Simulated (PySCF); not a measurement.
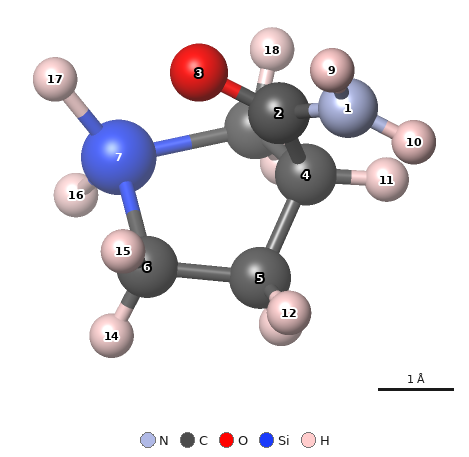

The structure as given in the input (ball-and-stick view, seen at a tilt; atoms are numbered from 1 in the order of the input).

**C5H11NOSi: NMR shielding calculation**

System: C5H11NOSi.
Method: GIAO PBE0/pcSseg-1 NMR shielding, non-relativistic, gas phase (PySCF 2.14.0).

The geometry comes from this level: GFN2-xTB. Figures and captions count atoms from 1; the log counts them from 0 in places.

What the program printed:
```
coarse grid: 16024 points
cycle   1  E = -615.8861671523  dE =  1.187e+00  |g| = 8.712e-01  |ddm| = 3.889e+00
cycle   2  E = -615.4323487460  dE =  4.538e-01  |g| = 1.738e+00  |ddm| = 2.405e+00
cycle   3  E = -616.0336145412  dE = -6.013e-01  |g| = 2.385e-01  |ddm| = 1.840e+00
cycle   4  E = -616.0447859862  dE = -1.117e-02  |g| = 7.978e-02  |ddm| = 2.341e-01
cycle   5  E = -616.0461753542  dE = -1.389e-03  |g| = 1.111e-02  |ddm| = 7.062e-02
cycle   6  E = -616.0462006016  dE = -2.525e-05  |g| = 3.427e-03  |ddm| = 1.409e-02
cycle   7  E = -616.0462032176  dE = -2.616e-06  |g| = 8.684e-04  |ddm| = 4.298e-03
final grid: 149264 points
cycle   8  E = -616.1012453123  dE = -2.731e-05  |g| = 1.309e-02  |ddm| = 3.193e-02
cycle   9  E = -616.1011674597  dE =  7.785e-05  |g| = 2.397e-02  |ddm| = 2.665e-02
cycle  10  E = -616.1012794938  dE = -1.120e-04  |g| = 2.613e-03  |ddm| = 1.846e-02
cycle  11  E = -616.1012809291  dE = -1.435e-06  |g| = 2.521e-04  |ddm| = 2.504e-03
cycle  12  E = -616.1012809420  dE = -1.289e-08  |g| = 1.161e-04  |ddm| = 4.104e-04
cycle  13  E = -616.1012809448  dE = -2.810e-09  |g| = 3.948e-05  |ddm| = 1.273e-04
cycle  14  E = -616.1012809451  dE = -3.151e-10  |g| = 7.998e-06  |ddm| = 3.430e-05
```

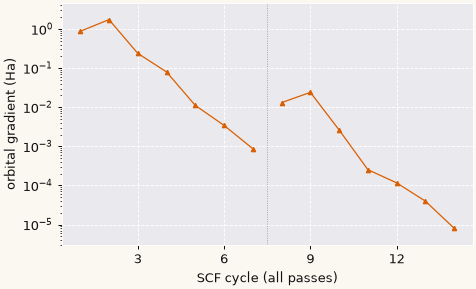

Convergence of the self-consistent field: orbital gradient against the SCF cycle. The dotted line marks the change from a coarse to the final integration grid. The first 7 cycles use a coarse grid, the final grid takes over at cycle 8, and the field converges after 14 cycles in all.

```
converged SCF energy = -616.1012809451

GIAO shielding tensors (ppm)
atom      isotropic    diamagn.    paramagn.     s11        s22        s33       span
  0 N      153.665     323.085    -169.420     64.407    150.173    246.415    182.008
  1 C        6.137     249.876    -243.739    -76.055     -3.056     97.523    173.578
  2 O      -68.476     404.151    -472.627   -352.754   -178.490    325.815    678.569
  3 C      139.215     252.257    -113.042    130.495    136.081    151.068     20.572
  4 C      152.550     247.686     -95.136    131.853    153.751    172.047     40.194
  5 C      180.047     251.609     -71.562    167.916    178.135    194.089     26.173
  6 Si     385.366     878.200    -492.834    336.364    381.923    437.810    101.446
  7 C      170.468     250.626     -80.158    157.930    163.768    189.707     31.777
  8 H       27.222      30.516      -3.294     22.350     23.009     36.306     13.955
  9 H       26.865      32.866      -6.001     22.023     25.540     33.034     11.011
 10 H       29.119      34.282      -5.163     25.091     27.592     34.674      9.583
 11 H       29.746      31.507      -1.761     24.650     28.032     36.555     11.904
 12 H       30.196      31.842      -1.647     25.327     27.945     37.316     11.989
 13 H       30.874      29.685       1.189     25.672     27.601     39.348     13.676
 14 H       30.947      31.133      -0.187     26.716     28.018     38.106     11.390
 15 H       27.448      28.587      -1.138     24.180     24.365     33.800      9.621
 16 H       27.027      28.525      -1.497     22.841     25.200     33.041     10.200
 17 H       30.805      30.553       0.252     26.369     28.046     38.001     11.632
 18 H       31.301      31.184       0.117     26.508     27.714     39.682     13.174
```

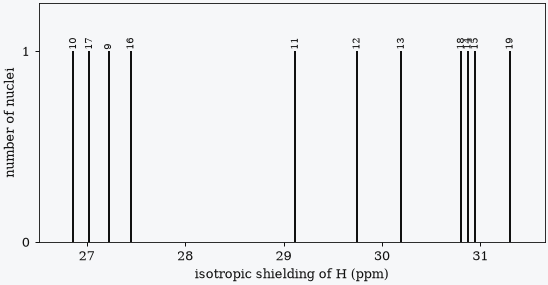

Isotropic shieldings of the hydrogen nuclei in this fixed geometry, labelled by atom number; shielding grows to the right, so chemical shift grows to the left. The least shielded is H10 (26.9 ppm), the most shielded H19 (31.3 ppm).

This output came from the following input.

The input:
```
{"job": {"kind": "nmr", "xc": "PBE0", "basis": "pcSseg-1"}, "charge": 0, "multiplicity": 1}
N      2.055188     0.311975     1.646745
C      1.098850     0.594097     0.735549
O      0.537850     1.671009     0.705961
C      0.740815    -0.516168    -0.221347
C     -0.505247    -1.218479     0.343961
C     -1.658093    -0.213871     0.371159
Si    -1.336365     0.942718    -1.115357
C      0.333261     0.126742    -1.543118
H      2.299028     1.008010     2.332283
H      2.511158    -0.581541     1.683346
H      1.573652    -1.220239    -0.326281
H     -0.302848    -1.633392     1.335733
H     -0.755404    -2.047004    -0.322597
H     -2.614263    -0.731375     0.325747
H     -1.644876     0.347241     1.303059
H     -2.292583     0.616350    -2.193109
H     -1.369881     2.374792    -0.877238
H      1.097373     0.820699    -1.885359
H      0.222582    -0.642312    -2.306599
```

The first line tells a small driver script what to run in PySCF; the rest is the geometry in Å.

Run as:
```bash
OMP_NUM_THREADS=1 python <driver script> task.json out
```

Results in brief:

- outcome: converged
- total energy: −616.101281 hartree
- HOMO: −7.37 eV
- LUMO: 0.61 eV
- dipole moment: 4.22 D
- isotropic shielding, N: 153.7 ppm
- isotropic shielding, C: 6.1 to 180.0 ppm
- isotropic shielding, O: −68.5 ppm
- isotropic shielding, Si: 385.4 ppm
- isotropic shielding, H: 26.9 to 31.3 ppm
- hardware: 1 CPU thread, shared host
- wall time: 34 s
- peak memory: 0.89 GiB

Hardware used: one thread of Arm Neoverse V2. The machine was shared with other jobs.
